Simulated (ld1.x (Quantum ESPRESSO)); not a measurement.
**A PAW potential for Ni, from input to tests**

Task: generate the file, and judge it by its errors in other configurations, its logarithmic derivatives, its ghosts and its cutoff.

Method: ld1.x (Quantum ESPRESSO) 7.5, PBEsol, scalar-relativistic.

## 1. The atom and the settings

Typed settings, in words:

- element: nickel (Ni, Z = 28)
- type: PAW
- frozen core: [Ne]
- valence charge: 18
- reference configuration: 3s2 3p6 3d9 4s1 4p0
- partial waves: 3s (bound): rcut 1.10, rcutus 1.55 bohr; 4s (bound): rcut 1.10, rcutus 1.55 bohr; 3p (bound): rcut 1.15, rcutus 1.45 bohr; 4p (bound, empty): rcut 1.15, rcutus 1.45 bohr; 3d (bound): rcut 1.15, rcutus 1.50 bohr; 3d channel at 3.85 Ry: rcut 1.15, rcutus 1.50 bohr
- local potential: all-electron potential smoothed inside 1.15 bohr (lloc = -1)
- core correction: not asked for
- augmentation charge: PSQ, inside the norm-conserving radii

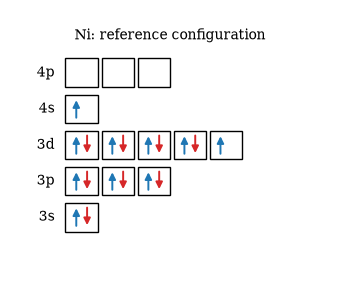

The outer shells as boxes. The arrows follow Hund's rule for the drawing; the calculation itself is spin-unpolarised.

The nodes and maxima of the atom's own shells, from an earlier all-electron run, set the scale for the radii.

All-electron outer shells of the reference configuration (PBEsol, scalar-relativistic, ld1.x):

```json
{"shell": "2s", "level (eV)": "-975.30", "outermost node (bohr)": "0.07", "outermost maximum (bohr)": "0.21"}
{"shell": "2p", "level (eV)": "-838.66", "outermost node (bohr)": "–", "outermost maximum (bohr)": "0.16"}
{"shell": "3s", "level (eV)": "-105.72", "outermost node (bohr)": "0.30", "outermost maximum (bohr)": "0.64"}
{"shell": "3p", "level (eV)": "-66.33", "outermost node (bohr)": "0.27", "outermost maximum (bohr)": "0.65"}
{"shell": "3d", "level (eV)": "-4.67", "outermost node (bohr)": "–", "outermost maximum (bohr)": "0.63"}
{"shell": "4s", "level (eV)": "-4.49", "outermost node (bohr)": "0.93", "outermost maximum (bohr)": "2.35"}
{"shell": "4p", "level (eV)": "-0.70", "outermost node (bohr)": "1.02", "outermost maximum (bohr)": "3.60"}
```

## 2. Generating the potential

Ni.in reads:

```
 &input
   title='Ni', zed=28., rel=1, dft='PBESOL', iswitch=3,
   config='[Ar] 3d9 4s1 4p0',
   nld=3, rlderiv=1.70, eminld=-10.0, emaxld=5.0, deld=0.04
 /
 &inputp
   pseudotype=3, lpaw=.true., tm=.true., lloc=-1, rcloc=1.15,
   nlcc=.false.,
   which_augfun='PSQ', rmatch_augfun_nc=.true.,
   file_pseudopw='Ni.UPF', file_wfcaegen='ae.wfc', file_wfcncgen='nc.wfc', file_beta='beta', file_chi='chi', file_wfcusgen='us.wfc'
 /
6
3S  1  0   2.00   0.00  1.10  1.55  0.0
4S  2  0   1.00   0.00  1.10  1.55  0.0
3P  2  1   6.00   0.00  1.15  1.45  0.0
4P  3  1   0.00   0.00  1.15  1.45  0.0
3D  3  2   9.00   0.00  1.15  1.50  0.0
3D  3  2   0.00   3.85  1.15  1.50  0.0
 &test
   configts(1)='3s2 3p6 3d9 4s1 4p0'
 /
```

On the command line:

```sh
$ ld1.x < Ni.in > Ni.out
```

Output in Ni.out (without the banner and most projector matrices):

```text
     Program LD1 v.7.5
     --------------------------- All-electron run ----------------------------

     Ni
     scalar relativistic calculation

     atomic number is 28.00
     dft =PBESOL   lsd =0 sic =0 latt =0  beta=0.20 tr2=1.0E-14
     Exchange-correlation= PBESOL
                           (   1   4  10   8   0   0   0)
     mesh =1195 r(mesh) =  98.77016 a.u. xmin = -7.00 dx = 0.01250
     1 Ry =  13.60569312 eV, c = 137.03599908

     n l     nl                  e(Ry)          e(Ha)          e(eV)
     1 0     1S 1( 2.00)      -602.6422      -301.3211     -8199.3650
     2 0     2S 1( 2.00)       -71.6831       -35.8416      -975.2989
     2 1     2P 1( 6.00)       -61.6407       -30.8204      -838.6649
     3 0     3S 1( 2.00)        -7.7705        -3.8853      -105.7234
     3 1     3P 1( 6.00)        -4.8753        -2.4377       -66.3322
     3 2     3D 1( 9.00)        -0.3429        -0.1714        -4.6649
     4 0     4S 1( 1.00)        -0.3302        -0.1651        -4.4932
     4 1     4P 1( 0.00)        -0.0512        -0.0256        -0.6961

     final scf error:  5.7E-15 reached in  31 iterations

     Etot =   -3038.591457 Ry,   -1519.295729 Ha,  -41342.142892 eV

     Ekin =    3080.403773 Ry,    1540.201886 Ha,   41911.028425 eV
     Encl =   -7305.183289 Ry,   -3652.591645 Ha,  -99392.082040 eV
     Eh   =    1310.444714 Ry,     655.222357 Ha,   17829.508636 eV
     Exc  =    -124.256655 Ry,     -62.128327 Ha,   -1690.597913 eV

     normalization and overlap integrals

     s(1S/1S) =  1.000000  <r> =   0.0541  <r2> =    0.0039  r(max) =   0.0353
     s(2S/2S) =  1.000000  <r> =   0.2451  <r2> =    0.0709  r(max) =   0.2055
     s(2P/2P) =  1.000000  <r> =   0.2154  <r2> =    0.0570  r(max) =   0.1641
     s(3S/3S) =  1.000000  <r> =   0.7436  <r2> =    0.6397  r(max) =   0.6410
     s(3P/3P) =  1.000000  <r> =   0.7846  <r2> =    0.7290  r(max) =   0.6491
     s(3D/3D) =  1.000000  <r> =   1.1111  <r2> =    1.7707  r(max) =   0.6331
     s(4S/4S) =  1.000000  <r> =   2.9980  <r2> =   10.6070  r(max) =   2.3521
     s(4P/4P) =  1.000000  <r> =   5.1500  <r2> =   33.0828  r(max) =   3.5977

     ------------------------ End of All-electron run ------------------------

     --------------------- Generating PAW atomic setup --------------------

      Generating local potential from pseudized AE potential:
      Matching radius rcloc =   1.1500

      Local pseudo, rcloc= 1.153 Estimated cut-off energy=    18.80 Ry

      Computing core charge for PAW:

       r > 0.35 : true rho core
       r < 0.35 : rho core = a sin(br)/r    a=  64.75  b=   7.53

      Integrated core pseudo-charge :   4.09
      Wfc-us  3S rcutus= 1.557  Estimated cut-off energy=    23.48 Ry
      Wfc-us  4S rcutus= 1.557  Estimated cut-off energy=    48.39 Ry
      Wfc-us  3P rcutus= 1.445  Estimated cut-off energy=    40.97 Ry
      Wfc-us  4P rcutus= 1.445  Estimated cut-off energy=    77.48 Ry
      Wfc-us  3D rcutus= 1.519  Estimated cut-off energy=    50.27 Ry
      Wfc-us  3D rcutus= 1.519  Estimated cut-off energy=    43.68 Ry

     Required augmentation: PSQ   radius:    1.550000

     Q pseudized with Bessel functions
     Expected ecutrho=     305.6881 due to l1=  2   l2=  2

     Estimated PAW energy = -426.135317 Ryd

     The PAW screened D coefficients
    -0.90667     3.90185     0.00000     0.00000     0.00000     0.00000
     3.90185     2.67575     0.00000     0.00000     0.00000     0.00000
     0.00000     0.00000    -3.26001     0.16184     0.00000     0.00000
     0.00000     0.00000     0.16184    -0.12016     0.00000     0.00000
     0.00000     0.00000     0.00000     0.00000    -1.20060     0.04507
     0.00000     0.00000     0.00000     0.00000     0.04507     0.79208

     The PAW descreened D coefficients (US)
     3.81786    -0.16530     0.00000     0.00000     0.00000     0.00000
    -0.16530    -2.63492     0.00000     0.00000     0.00000     0.00000
     0.00000     0.00000     4.41502    -0.29143     0.00000     0.00000
     0.00000     0.00000    -0.29143    -1.02482     0.00000     0.00000
     0.00000     0.00000     0.00000     0.00000     5.78655     5.06769
     0.00000     0.00000     0.00000     0.00000     5.06769     4.22305

     ------------------- End of pseudopotential generation -------------------

     [... the all-electron block is printed once more ...]


     Computing logarithmic derivative in   1.71012
     Computing logarithmic derivative in   1.71012
     Computing the partial wave expansion
     R is outside the sphere for l=    0 j= 0.00
     R is outside the sphere for l=    0 j= 0.00
     R is outside the sphere for l=    1 j= 0.00
     R is outside the sphere for l=    1 j= 0.00
     R is outside the sphere for l=    2 j= 0.00
     R is outside the sphere for l=    2 j= 0.00

     ---------------------- Testing the pseudopotential ----------------------

     Ni
     scalar relativistic calculation

     atomic number is 28.00   valence charge is 18.00
     dft = SLA  PW   PSX  PSC   lsd =0 sic =0 latt =0  beta=0.20 tr2=1.0E-14
     mesh =1195 r(mesh) =  98.77016 xmin = -7.00 dx = 0.01250

     n l     nl             e AE (Ry)        e PS (Ry)    De AE-PS (Ry)
     1 0     3S   1( 2.00)       -7.77052       -7.77055        0.00003
     2 1     3P   1( 6.00)       -4.87533       -4.87536        0.00003
     3 2     3D   1( 9.00)       -0.34286       -0.34290        0.00003
     2 0     4S   1( 1.00)       -0.33024       -0.33026        0.00002
     3 1     4P   1( 0.00)       -0.05116       -0.05119        0.00003

     eps = 8.1E-15  iter =  6

     Etot =   -3038.591457 Ry,   -1519.295729 Ha,  -41342.142892 eV
     Etotps =  -426.135321 Ry,    -213.067661 Ha,   -5797.866411 eV

     Ekin =     380.307799 Ry,     190.153900 Ha,    5174.351206 eV
     Encl =    -984.378566 Ry,    -492.189283 Ha,  -13393.152691 eV
     Ehrt =     302.192095 Ry,     151.096047 Ha,    4111.532906 eV
     Ecxc =    -124.256649 Ry,     -62.128324 Ha,   -1690.597833 eV

     ---------------------- End of pseudopotential test ----------------------
```

It took 3.1 s on 1 thread of Intel Xeon Platinum 8259CL at 2.50GHz, shared host. This counts the later configuration tests of the new file too.

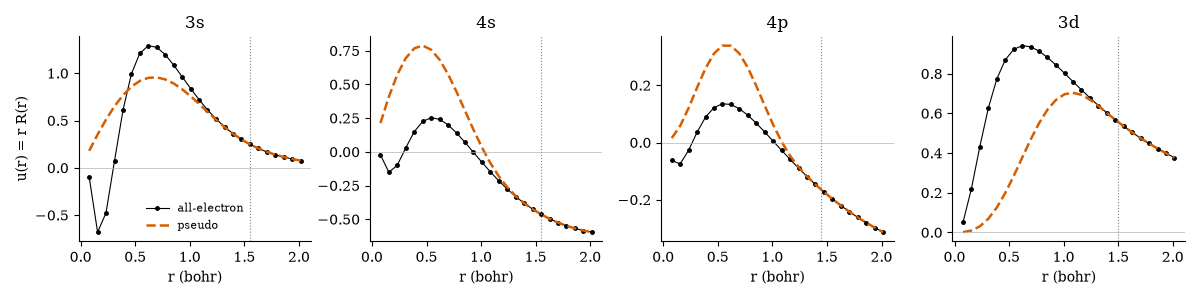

Bound waves of the atom and their pseudo partners (3s, 4s, 4p, 3d), with the matching radii dotted. The curves join 26 sampled radii, too few to resolve the innermost nodes.

## 3. Configuration tests

Ni.test.in reads:

```
 &input
   title='Ni', zed=28., rel=1, dft='PBESOL', iswitch=2,
   config='[Ar] 3d9 4s1 4p0'
 /
 &test
   file_pseudo='Ni.UPF', nconf=8,
   configts(1)='3s2 3p6 3d9 4s1 4p0',
   configts(2)='3s2 3p6 3d8 4s2 4p0',
   configts(3)='3s2 3p6 3d8 4s1 4p0',
   configts(4)='3s2 3p6 3d8 4s0 4p0',
   configts(5)='3s2 3p6 3d7 4s0 4p0',
   configts(6)='3s2 3p6 3d8 4s1 4p1',
   configts(7)='3s2 3p6 3d7 4s2 4p1',
   configts(8)='3s2 3p5 3d8 4s2 4p0'
 /
```

On the command line:

```sh
$ ld1.x < Ni.test.in > Ni.test.out
```

Ni.test.out, the pseudopotential blocks, each with the warnings that came before it (excerpt; [...] marks lines left out):

```text
     ---------------------- Testing the pseudopotential ----------------------

     Ni
     scalar relativistic calculation

     atomic number is 28.00   valence charge is 18.00
     dft =SLA  PW   PSX  PSC   lsd =0 sic =0 latt =0  beta=0.20 tr2=1.0E-14
     mesh =1195 r(mesh) =  98.77016 xmin = -7.00 dx = 0.01250

     n l     nl             e AE (Ry)        e PS (Ry)    De AE-PS (Ry)
     1 0     3S   1( 2.00)       -7.77052       -7.77055        0.00003
     2 1     3P   1( 6.00)       -4.87533       -4.87536        0.00003
     3 2     3D   1( 9.00)       -0.34286       -0.34290        0.00003
     2 0     4S   1( 1.00)       -0.33024       -0.33026        0.00002
     3 1     4P   1( 0.00)       -0.05116       -0.05119        0.00003

     eps = 6.7E-15  iter =  8

     Etot =   -3038.591457 Ry,   -1519.295729 Ha,  -41342.142892 eV
     Etotps =  -426.135321 Ry,    -213.067661 Ha,   -5797.866407 eV

     Ekin =     380.307800 Ry,     190.153900 Ha,    5174.351214 eV
     Encl =    -984.378567 Ry,    -492.189283 Ha,  -13393.152694 eV
     Ehrt =     302.192095 Ry,     151.096047 Ha,    4111.532906 eV
     Ecxc =    -124.256649 Ry,     -62.128324 Ha,   -1690.597833 eV

     ---------------------- End of pseudopotential test ----------------------

     BEWARE! Errors in PS-KS equations
     Warning: n=1, l=0 expected 0 nodes, found 1
     Warning: n=2, l=0 expected 1 nodes, found 2
     Warning: n=2, l=1 expected 0 nodes, found 1
     ---------------------- Testing the pseudopotential ----------------------

     Ni
     [...]
     n l     nl             e AE (Ry)        e PS (Ry)    De AE-PS (Ry)
     1 0     3S   1( 2.00)       -8.14198       -9.38807        1.24610  !
     2 1     3P   1( 6.00)       -5.23711       -5.73395        0.49685  !
     3 2     3D   1( 8.00)       -0.65417       -0.16059       -0.49358  !
     2 0     4S   1( 2.00)       -0.41616       -0.02089       -0.39526  !
     3 1     4P   1( 0.00)       -0.08762       -0.11391        0.02629  !

     eps = 1.8E-16  iter = 25

     Etot =   -3038.473244 Ry,   -1519.236622 Ha,  -41340.534517 eV
     Etotps =  -139.531944 Ry,     -69.765972 Ha,   -1898.428811 eV
     dEtot_ae =       0.118213 Ry
     dEtot_ps =     286.603377 Ry,   Delta E=    -286.485164 Ry

     [...]
     ---------------------- End of pseudopotential test ----------------------
```

7 tests gave no usable energy difference (3s2 3p6 3d8 4s2 4p0; 3s2 3p6 3d8 4s1 4p0; 3s2 3p6 3d8 4s0 4p0; 3s2 3p6 3d7 4s0 4p0; others); the test run stopped with "negative rho".

## 4. Does it scatter like the atom?

Taken from the files of the generation run. The phase is arctan(r·u′/u) with u = r·R, unwrapped, with energies in Ry. A pole is an energy at which the radial function vanishes at the test radius. The pseudo phase is shifted by a multiple of π to meet the all-electron one at the reference energy. Levels narrower than the energy grid can be missing from the poles. Left out: s, p, where the overlap operator is not positive , so their phases aren't trusted. The last column is the largest difference on the grid between −1 and +1 Ry.

| channel | radius (bohr) | reference (Ry) | poles AE | poles PS | window around the reference with phases within 0.05 rad (Ry) | largest difference near zero (rad) |
| --- | --- | --- | --- | --- | --- | --- |
| d | 1.71 | -0.34 | 0.33 | 0.33 | the whole range | 0.001 |

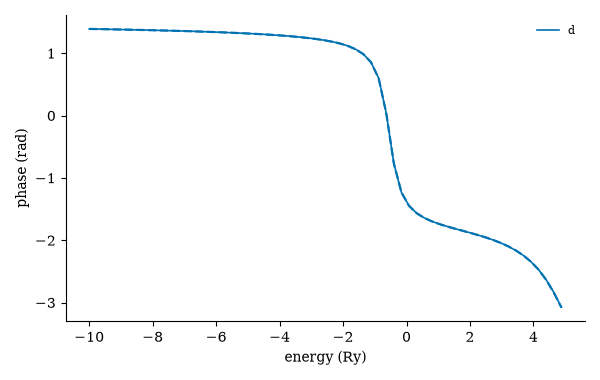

All-electron (solid) and pseudo (dashed) phases against energy.

## 5. Cutoff and ghost test in a Bessel basis

This step uses the generator's waves and projectors in a separate script. Basis: spherical Bessel functions vanishing at 20 bohr, q² up to the cutoff; potential fixed at the reference.

No cutoffs are read. The overlap operator is not positive in s, p (lowest eigenvalue -0.534), so the test is not defined there. The ghost test is not conclusive.

## 6. What came out

```
                                                quantity                        value
                                                 cutoffs               not determined
                                            bound ghosts               not determined
                                     configuration tests  no usable energy difference
largest phase difference near zero energy, channels read                    0.001 rad
         lowest eigenvalue of the overlap (Bessel basis)                   -0.534 (p)
               density cutoff estimated by the generator                       306 Ry
```

**Reading.** The overlap operator is not positive definite in s, p, so a plane-wave run would break down once the basis is large enough. The test run broke off, so later configurations gave nothing; no test gave an energy difference. No cutoffs are read. Ghosts could not be judged. Near zero energy the phases of the channels with partial waves that could be evaluated agree within 0.001 rad.
